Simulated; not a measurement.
# The Cl-CC-Cl chair monolayer between two gates

Wanted: Fermi level and gate voltage of the Cl-CC-Cl chair monolayer as it is charged.

Method: plane-wave DFT, PBEsol-D3(BJ), built-in PAW, in the first sound run; inputs show where later runs differ.

### 1. Set-up

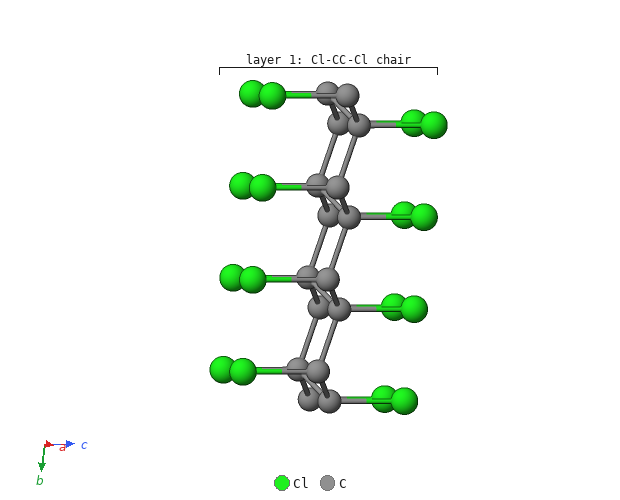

The starting structure, seen from the side, with the c axis across the page (chlorine green, carbon grey). 2×4×1 cells are drawn.

The cell holds 4 atoms: 2 Cl and 2 C. Its edges and angles: a = 2.508 Å, b = 2.508 Å, c = 39.167 Å, α = 90.0°, β = 90.0°, γ = 120.0°. Vacuum lies along c.

### 2. Relaxation

The starting cell is a guess, so the in-plane lattice and the atoms are relaxed first, with the slab cut off from its images along the normal.

Contents of input.yaml:

```yaml
crystal:
  lattice:
    - [2.508, 0.0, 0.0]
    - [-1.254, 2.1719917127, 0.0]
    - [0.0, 0.0, 39.1666666664]
  atoms:
    - { symbol: Cl, position: [0.6666666667, 0.3333333333, 0.4480851064] }
    - { symbol: C, position: [0.6666666667, 0.3333333333, 0.4935319149] }
    - { symbol: C, position: [0.3333333333, 0.6666666667, 0.5064680851] }
    - { symbol: Cl, position: [0.3333333333, 0.6666666667, 0.5519148936] }
  periodic: [true, true, false]
kpoints:
  mp_grid: { grid: [18, 18, 1] }
hamiltonian:
  xc: pbesol
  dispersion: d3bj
scf:
  occupations: { method: fermi_dirac, width: 0.05 }
  convergence: { dr2_threshold: 1.0e-09 }
relax:
  f_tol: 0.004
  max_steps: 90
  cell: {}
output:
  write_potential: true
  write_density: true
  volumetric_format: npy
```

Run with:

```console
> dft run input.yaml --threads 4 --pin off --max-ram 6144MiB --backend cpu --events-out ev --progress --plain --runs-dir out
```

Numbers of over 12 decimals in the logs are rounded to 6 here.

Log:

```text
Warning: relax.cell: scf.convergence.dr2_threshold = 1e-9 eV is looser than the 2.02151793575e-10 eV advised for a relaxation that steers and ends on the stress (1e-10 eV for each atom of the cell: 4, times the square of relax.cell.stress_2d_tol = 0.05 N/m over 14.1 Å (the atoms' height at the walk's start and 5 Å past either face), 3.555e-2 GPa, over a crystal's default 0.05). What an SCF threshold leaves in a stress goes as its square root, and in the free energy as the threshold itself, and one threshold admits the most on a small cell: [figures from the program's tests cut] Set scf.convergence.dr2_threshold to 2.02151793575e-10 eV or tighter. [rest of the remark cut]
Engine: dft, aarch64-unknown-linux-gnu
Pseudopotentials: kind: paw
Pseudopotential: Cl, paw, valence charge 7, recommended cutoff 420 eV (normal), Cl.paw
Pseudopotential: C, paw, valence charge 4, recommended cutoff 420 eV (normal), C.paw
Functional definition: PBEsol
  exchange = pbesol_x
  correlation = pbesol_c
Crystal: 4 atoms, lattice volume = 213.355 Å³
Basis set: ecut = 420 eV, 4145 PW (Γ), exchange–correlation on 36×36×540 points (8 copies of the dense FFT grid, shifted against one another)
Bands: 15, of which v1, the nominal top of the filled ones, is band 11 counted from 1 (10 counted from 0)
Symmetry: 12 space group operations
Space group: P-3m1 (ITA 164), of the structure as read, at distance tolerance 6.0e-5 Å
k-points: 37 of 324
Non-local potential: Cl, projectors of the file, l = 0: 2, l = 1: 2, l = 2: 2
Non-local potential: C, projectors of the file, l = 0: 2, l = 1: 2, l = 2: 1
PAW form: soft (Blöchl's): semilocal exchange-correlation on the pseudo side does not see the compensation charge
PAW frozen core: Cl, regenerated for the run's functional, and the local potential with it (the file was generated under x = pbe(κ = 0.804, μ = 0.219515), c = pbe(β = 0.066725))
PAW frozen core: C, regenerated for the run's functional, and the local potential with it (the file was generated under x = pbe(κ = 0.804, μ = 0.219515), c = pbe(β = 0.066725))
PAW one-centre angular grid: Cl, 110 points (default); XC on 64 Gauss nodes
PAW one-centre angular grid: C, 110 points (default); XC on 64 Gauss nodes
Initial density: superposition of atomic densities (neutral atoms: chi_scale 0, normalization atom), corrected by the library's trained network
Initial wavefunctions: pseudopotential atomic-orbital guess
Functional: x = pbesol(κ = 0.804, μ = 0.123457), c = pbesol(β = 0.046)
SCF iter   1: F=—  HF=-2610.768069 eV  |F-HF|=—  |Δ(HF+E_count)|=         —  Δρ=7.06e-3  dr2=4.12e-1  ethr=1.77e-3  ⟨swp⟩=14.1  Hψ=6014  notcnv=0
preconditioner: auto → LDOS  [insulator: Δε(μ)=0.163 eV  Ē_g=13.238 eV  σ=0.050 eV  W_gap=0.59  n_scr=22 (ndim 8)  ℏωp=11.9 eV  f_vac=0.785  D(μ)=0.52/eV (n_scr^D=8)  ε∞_Penn≈1.8  β→1.0]
SCF iter   2: F=—  HF=-2610.790024 eV  |F-HF|=—  |Δ(HF+E_count)|=   2.20e-2  Δρ=7.57e-3  dr2=5.25e-1  ethr=1.77e-3  ⟨swp⟩=6.4  Hψ=1842  notcnv=0  defer=1
SCF iter   3: F=—  HF=-2610.700551 eV  |F-HF|=—  |Δ(HF+E_count)|=   8.95e-2  Δρ=7.66e-4  dr2=1.09e-3  ethr=1.77e-3  ⟨swp⟩=4.1  Hψ=1330  notcnv=0  defer=2
SCF iter   4: F=—  HF=-2610.700603 eV  |F-HF|=—  |Δ(HF+E_count)|=   5.26e-5  Δρ=2.20e-4  dr2=6.93e-5  ethr=4.94e-6  ⟨swp⟩=4.5  Hψ=1888  notcnv=0
SCF iter   5: F=—  HF=-2610.700696 eV  |F-HF|=—  |Δ(HF+E_count)|=   9.23e-5  Δρ=5.33e-5  dr2=1.19e-5  ethr=3.15e-7  ⟨swp⟩=3.8  Hψ=1502  notcnv=0
SCF iter   6: F=—  HF=-2610.700694 eV  |F-HF|=—  |Δ(HF+E_count)|=   1.69e-6  Δρ=7.45e-6  dr2=2.17e-7  ethr=5.39e-8  ⟨swp⟩=2.9  Hψ=1029  notcnv=0
SCF iter   7: F=—  HF=-2610.700658 eV  |F-HF|=—  |Δ(HF+E_count)|=   3.59e-5  Δρ=2.98e-6  dr2=2.29e-8  ethr=9.87e-10  ⟨swp⟩=3.6  Hψ=1429  notcnv=0
SCF iter   8: F=-2610.700658 eV  HF=-2610.700658 eV  |F-HF|=2.91e-10  |Δ(HF+E_count)|=   3.64e-9  Δρ=4.56e-7  dr2=6.23e-10  ethr=4.55e-12  ⟨swp⟩=11.1  Hψ=5711  notcnv=0
SCF 1 converged in 8 iterations: F = -2610.700658 eV  dr2 = 6.23e-10
  greatest PAW one-centre occupation: 0.922 electrons in one spin orbital (limit 2), on the Cl atom at site 3 (counted from 0), in its partial waves of l = 0
relax step   1: F+E_penalty+E_count = -2610.70065814 eV  Δ(F+E_penalty+E_count) = +0.000e0 eV  max|allowed force component| = 2.045e0 eV/Å  Δτ_max = 0.0000 Å  P = +48.104 N/m  Ω = 213.355 Å³  fix = [c, alpha, beta]  reactions: c +0.000 N/m  (8 SCF iters, accepted)
Crystal: 4 atoms, lattice volume = 234.667 Å³
Basis set: ecut = 420 eV, 4709 PW (Γ), exchange–correlation on 36×36×540 points (8 copies of the dense FFT grid, shifted against one another)
Initial density: handed on by an earlier stage of this run
Initial wavefunctions: those handed on with the density
iter 1 solved again at ethr=2.07e-3 eV; its pass at ethr=3.10e-3 eV (dr2=4.55e-1 eV) is discarded
SCF iter   1: F=—  HF=-2612.049766 eV  |F-HF|=—  |Δ(HF+E_count)|=         —  Δρ=9.03e-3  dr2=4.58e-1  ethr=2.07e-3  ⟨swp⟩=1.2  Hψ=5792  notcnv=0
preconditioner: auto → LDOS  [insulator: Δε(μ)=0.181 eV  Ē_g=13.115 eV  σ=0.050 eV  W_gap=0.51  n_scr=22 (ndim 8)  ℏωp=11.4 eV  f_vac=0.792  D(μ)=0.68/eV (n_scr^D=8)  ε∞_Penn≈1.8  β→1.0]
SCF iter   2: F=—  HF=-2611.943502 eV  |F-HF|=—  |Δ(HF+E_count)|=   1.06e-1  Δρ=3.11e-3  dr2=3.22e-2  ethr=2.07e-3  ⟨swp⟩=4.5  Hψ=1407  notcnv=0
SCF iter   3: F=—  HF=-2611.940095 eV  |F-HF|=—  |Δ(HF+E_count)|=   3.41e-3  Δρ=9.58e-4  dr2=5.70e-3  ethr=1.46e-4  ⟨swp⟩=3.8  Hψ=1659  notcnv=0
SCF iter   4: F=—  HF=-2611.938986 eV  |F-HF|=—  |Δ(HF+E_count)|=   1.11e-3  Δρ=1.88e-4  dr2=5.52e-5  ethr=2.59e-5  ⟨swp⟩=3.1  Hψ=1045  notcnv=0
SCF iter   5: F=—  HF=-2611.939009 eV  |F-HF|=—  |Δ(HF+E_count)|=   2.33e-5  Δρ=3.77e-5  dr2=4.07e-6  ethr=2.51e-7  ⟨swp⟩=3.6  Hψ=1487  notcnv=0
SCF iter   6: F=—  HF=-2611.939013 eV  |F-HF|=—  |Δ(HF+E_count)|=   3.22e-6  Δρ=7.58e-6  dr2=4.59e-7  ethr=1.85e-8  ⟨swp⟩=3.0  Hψ=1166  notcnv=0
SCF iter   7: F=—  HF=-2611.938976 eV  |F-HF|=—  |Δ(HF+E_count)|=   3.70e-5  Δρ=1.16e-6  dr2=1.75e-8  ethr=2.09e-9  ⟨swp⟩=2.7  Hψ=1039  notcnv=0
SCF iter   8: F=-2611.938976 eV  HF=-2611.938976 eV  |F-HF|=2.86e-10  |Δ(HF+E_count)|=   1.49e-8  Δρ=2.21e-7  dr2=1.27e-10  ethr=4.55e-12  ⟨swp⟩=10.5  Hψ=5508  notcnv=0
SCF 2 converged in 8 iterations: F = -2611.938976 eV  dr2 = 1.27e-10
  greatest PAW one-centre occupation: 0.918 electrons in one spin orbital (limit 2), on the Cl atom at site 3 (counted from 0), in its partial waves of l = 0
[...]
[... from here on, the SCF cycles and remarks between the steps are left out ...]
relax step   4: F+E_penalty+E_count = -2612.73210109 eV  Δ(F+E_penalty+E_count) = -1.708e-1 eV  max|allowed force component| = 1.020e0 eV/Å  Δτ_max = 0.0206 Å  P = -1.048 N/m  Ω = 275.698 Å³  energy of the carried Pulay correction = -1.944e-2 eV  fix = [c, alpha, beta]  reactions: c -0.000 N/m  (8 SCF iters, accepted)
relax step   5: F+E_penalty+E_count = -2612.75321897 eV  Δ(F+E_penalty+E_count) = -2.112e-2 eV  max|allowed force component| = 4.763e-1 eV/Å  Δτ_max = 0.0116 Å  P = -0.815 N/m  Ω = 275.536 Å³  energy of the carried Pulay correction = -1.940e-2 eV  fix = [c, alpha, beta]  reactions: c -0.000 N/m  (7 SCF iters, accepted)
relax step   6: F+E_penalty+E_count = -2612.76371110 eV  Δ(F+E_penalty+E_count) = -1.049e-2 eV  max|allowed force component| = 2.807e-2 eV/Å  Δτ_max = 0.0132 Å  P = -0.181 N/m  Ω = 274.514 Å³  energy of the carried Pulay correction = -1.912e-2 eV  fix = [c, alpha, beta]  reactions: c -0.000 N/m  (7 SCF iters, accepted)
relax step   7: F+E_penalty+E_count = -2612.76391543 eV  Δ(F+E_penalty+E_count) = -2.043e-4 eV  max|allowed force component| = 1.323e-2 eV/Å  Δτ_max = 0.0016 Å  P = -0.000 N/m  Ω = 274.145 Å³  energy of the carried Pulay correction = -1.902e-2 eV  fix = [c, alpha, beta]  reactions: c -0.000 N/m  (6 SCF iters, accepted)
relax step   8: F+E_penalty+E_count = -2612.76391760 eV  Δ(F+E_penalty+E_count) = -2.162e-6 eV  max|allowed force component| = 1.045e-4 eV/Å  Δτ_max = 0.0003 Å  P = -0.000 N/m  Ω = 274.152 Å³  energy of the carried Pulay correction = -1.902e-2 eV  fix = [c, alpha, beta]  reactions: c -0.000 N/m  (5 SCF iters, accepted)
relax step   9: F+E_penalty+E_count = -2612.84655092 eV  Δ(F+E_penalty+E_count) = -8.263e-2 eV  max|allowed force component| = 2.467e-2 eV/Å  Δτ_max = 0.0000 Å  P = +1.544 N/m  Ω = 274.152 Å³  fix = [c, alpha, beta]  reactions: c +0.000 N/m  stress off target by 1.54e0 N/m on what of the cell is left free  SCF on the basis re-selected at this cell (its energy is not comparable with the rows above)  (7 SCF iters)
relax step  10: F+E_penalty+E_count = -2612.84970886 eV  Δ(F+E_penalty+E_count) = -3.158e-3 eV  max|allowed force component| = 1.837e-3 eV/Å  Δτ_max = 0.0012 Å  P = +0.152 N/m  Ω = 277.083 Å³  energy of the carried Pulay correction = -7.937e-4 eV  fix = [c, alpha, beta]  reactions: c +0.000 N/m  (6 SCF iters, accepted)
relax step  11: F+E_penalty+E_count = -2612.84965804 eV  Δ(F+E_penalty+E_count) = +5.081e-5 eV  max|allowed force component| = 1.732e-4 eV/Å  Δτ_max = 0.0001 Å  P = +0.005 N/m  Ω = 277.405 Å³  energy of the carried Pulay correction = -8.849e-4 eV  fix = [c, alpha, beta]  reactions: c +0.000 N/m  (6 SCF iters, accepted)
iter 1 solved again at ethr=1.46e-6 eV; its pass at ethr=3.10e-3 eV (dr2=3.21e-4 eV) is discarded
SCF iter   1: F=—  HF=-2612.850456 eV  |F-HF|=—  |Δ(HF+E_count)|=         —  Δρ=2.11e-5  dr2=1.63e-7  ethr=1.46e-6  ⟨swp⟩=4.6  Hψ=7329  notcnv=0
eigensolver tolerance schedule: the retry pair's looser diagonalisation over-reported the residual by 1964.89 of it (diagonalisation noise at 12.27 of the residual, at the tolerance the schedule requests for it); recorded, not acted on — ethr = c·dr2/N_el stays at c = 1.0e-1
preconditioner: auto → Resta (q_TF=auto, 1.788 Å⁻¹)  ε∞=1.7  [insulator: Δε(μ)=1.317 eV  Ē_g=12.433 eV  σ=0.050 eV  W_gap=1.00  n_scr=22 (ndim 8)  ℏωp=10.5 eV  f_vac=0.802  D(μ)=0.00/eV (n_scr^D=0)  ε∞_Penn≈1.7  vacuum switching on, ρ_ref=1.1e-2 e/Å³]
SCF iter   2: F=—  HF=-2612.850502 eV  |F-HF|=—  |Δ(HF+E_count)|=   4.65e-5  Δρ=1.05e-5  dr2=4.03e-8  ethr=7.42e-10  ⟨swp⟩=4.5  Hψ=1746  notcnv=0
SCF iter   3: F=—  HF=-2612.850522 eV  |F-HF|=—  |Δ(HF+E_count)|=   1.92e-5  Δρ=2.68e-6  dr2=3.23e-8  ethr=1.83e-10  ⟨swp⟩=3.4  Hψ=1247  notcnv=0
SCF iter   4: F=-2612.850524 eV  HF=-2612.850523 eV  |F-HF|=2.01e-7  |Δ(HF+E_count)|=   1.81e-6  Δρ=6.53e-7  dr2=9.44e-10  ethr=4.55e-12  ⟨swp⟩=16.3  Hψ=5919  notcnv=0
SCF 12 converged in 4 iterations: F = -2612.850524 eV  dr2 = 9.44e-10
relax step  12: F+E_penalty+E_count = -2612.85052357 eV  Δ(F+E_penalty+E_count) = -8.655e-4 eV  max|allowed force component| = 1.653e-4 eV/Å  Δτ_max = 0.0000 Å  P = +0.008 N/m  Ω = 277.405 Å³  fix = [c, alpha, beta]  reactions: c +0.000 N/m  stress off target by 7.50e-3 N/m on what of the cell is left free  SCF on the basis re-selected at this cell (its energy is not comparable with the rows above)  (4 SCF iters)
basis re-selected at this cell: Δ(F+E_penalty+E_count) = -8.655e-4 eV, ΔP = +0.003 N/m vs the last step (what re-selecting the basis moved, of the pressure what is left beyond the Pulay correction that the steps carried, after the strain that the cell walked since its last selection, with what the two solves' SCF thresholds leave and, on support functions, any second-order correction that the steps lacked; it is no m [...]
WARN: The output density's exchange-correlation potential varies sharply where the density is thin. Do not read a vacuum level from v_tot or v_xc, or from such a field of the output density. On a cell that repeats whose density bears no net charge and no dipole along the vacuum's axis use v_es (v_loc + v_h of the components); under efield.dipole_correction with no amplitude use v_es + v_field, which holds any externa [...]
SCF converged after 4 iterations
Free energy (F): -2612.850524 eV
Harris-Foulkes:  -2612.850523 eV  (|F-HF|=2.01e-7)
Internal energy: -2612.850524 eV  (E = F + TS)
E sigma→0 (E₀):  -2612.850524 eV
Entropy (-TS):   -0.000000 eV (-0.000 meV/atom)
Fermi energy:    -2.972500 eV
--- Per-component energies (eV) ---
  E_band       = -272.118920
  E_kinetic    = 497.331406
  E_local      = -49191.537423  (includes V_loc(G=0)·N_el)
  E_nonlocal   = 110.429896
  E_hartree    = 24338.925359
  E_xc         = -306.235655
  E_vxc        = -360.053755  (∫ρ·V_xc dr)
  E_paw        = -1472.725127  (= ΣΔE_a)
  E_vpaw       = -6.141964  (= ΣTr[D̂ρ^β])
  E_aug_tail   = 0.000199  (compensation charges beyond the density's cutoff)
  E_ewald      = 23411.193166
  E_disp       = -0.431409  (pairwise vdW)
  E_core_change = 0.199065  (= ΣΔE_core)
  E_smearing   = -0.000000  (= −TS)
  E_closure    = 0.000000  (closes the sum)
  Σ components = -2612.850524   (vs F -2612.850524, Δ=0.00e0)
--- Forces (eV/Å), atoms counted from 1 ---
  atom   1  Cl     0.00000000    -0.00000000     0.00016529
  atom   2  C      0.00000000     0.00000000     0.00007678
  atom   3  C      0.00000000    -0.00000000    -0.00007678
  atom   4  Cl     0.00000000     0.00000000    -0.00016529
  max |Σ_I F_I| component: 1.85e-32 eV/Å
--- 2D stress c σ (N/m, compression-positive) ---
        0.007502       0.000000      -0.000000
        0.000000       0.007502       0.000000
       -0.000000       0.000000       0.000000
  P = ½ c Tr σ = 0.0075 N/m
--- Band table (eV; the first three rows and the last of 37) ---
  k-point 0: bands = [... 7 lower, -4.9207, -4.9207, -3.6485, -3.6485, -2.3321, -1.7268, -0.8669, 0.0373]
  k-point 1: bands = [... 7 lower, -5.1478, -4.9529, -3.8927, -3.6987, -2.2478, -1.5279, -0.8104, 0.0347]
  k-point 2: bands = [... 7 lower, -5.7388, -5.0537, -4.5429, -3.8397, -2.0572, -1.1698, -0.6806, 0.2095]
  k-point 36: bands = [... 7 lower, -9.5056, -8.3273, -8.3273, -8.0964, 0.3215, 0.3215, 1.2619, 2.9353]
  the weakly bound empty levels are not read free of the cell's end (no_gap_told)
--- Relaxed structure (10 steps of the walk, 10 accepted, 2 SCFs on fresh bases) ---
  F+E_penalty+E_count = -2612.85052357 eV   max|allowed force component| = 1.653e-4 eV/Å   (the final SCF, on the basis selected at the relaxed cell)
  cell:  # Å, volume = 277.4047 Å³
    - [2.859784, 0, 0]
    - [-1.429892, 2.476646, 0]
    - [0, 0, 39.1666666664]
  atoms:
    - { symbol: Cl, position: [0.666667, 0.333333, 0.449117] }
    - { symbol: C, position: [0.666667, 0.333333, 0.493640] }
    - { symbol: C, position: [0.333333, 0.666667, 0.506360] }
    - { symbol: Cl, position: [0.333333, 0.666667, 0.550883] }
```

It took 21 s on 4 threads of Arm Neoverse V2, shared host; peak memory 0.61 GiB; 81 s of CPU time.

Relaxation path:

```csv
step,energy less that of the first step (eV),largest force component (eV/Å),volume (Å³)
1,0.0000,2.0451,213.35
2,-1.2383,0.8247,234.67
3,-1.8606,1.0766,256.99
4,-2.0314,1.0197,275.70
5,-2.0526,0.4763,275.54
6,-2.0631,0.0281,274.51
7,-2.0633,0.0132,274.14
8,-2.0633,0.0001,274.15
9*,-2.1459,0.0247,274.15
10,-2.1491,0.0018,277.08
11,-2.1490,0.0002,277.40
12*,-2.1499,0.0002,277.40
```

Relaxation steps marked * repeat the geometry before them on a plane-wave basis chosen anew for their cell, so energy and pressure can jump there.

Forces are held to the 12 operations that the run works with; a distortion that breaks them can't arise in this run.

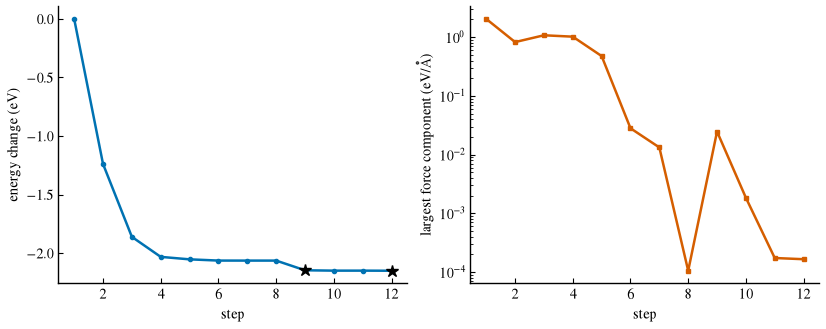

Energy and largest force along the relaxation. Stars mark steps on a basis chosen anew.

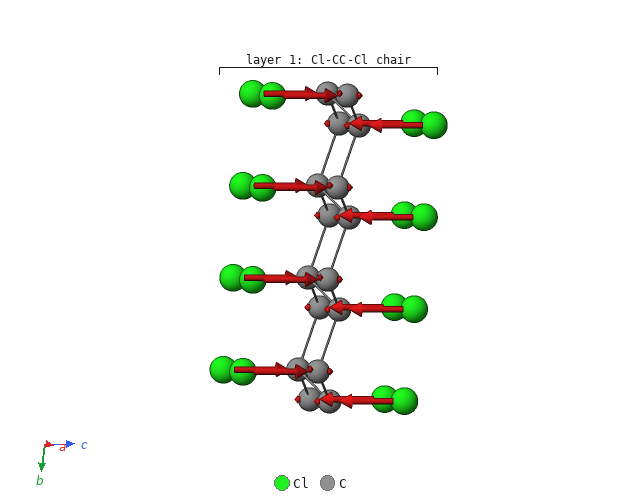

Displacements in the relaxation, exaggerated, measured against the changing cell; the longest in the cell stands for 0.04 Å. 2×4×1 cells are drawn.

```
cell as run  before  after   change
      a (Å)   2.508  2.860  +14.0 %
      b (Å)   2.508  2.860  +14.0 %
```

The atoms that moved most (Å, along periodic axes as changes of fractional coordinates times the final cell, across vacuum about the mean position):

| atom | dx | dy | dz | length |
| --- | --- | --- | --- | --- |
| Cl1 | 0.000 | 0.000 | 0.040 | 0.040 |
| Cl4 | 0.000 | 0.000 | -0.040 | 0.040 |

Final coordinates:

```xyz
4
Lattice="2.8598 0.0000 0.0000 -1.4299 2.4766 0.0000 0.0000 0.0000 39.1667" Properties=species:S:1:pos:R:3
Cl    1.4299    0.8255   17.5904
C     1.4299    0.8255   19.3342
C     0.0000    1.6511   19.8324
Cl    0.0000    1.6511   21.5762
```

The lattice constant a goes from 2.508 to 2.860 Å.

(Part 1 of 4 ends here.)

[Logs are printed without paths, hosts, clocks, repeated set-up lines and the standing remarks that a program may print on its own settings, such as how far it seeks lower states.]

[Hosts, paths, dates, database ids (printed as entryN), source tags and the programs' standing remarks are cut or masked in the printed files.]

[Maps of the electrostatic potential energy from the program leave out the sawtooth potential of an applied field or a dipole correction, so their vacuum need not be flat; planar profiles and work functions include it.]
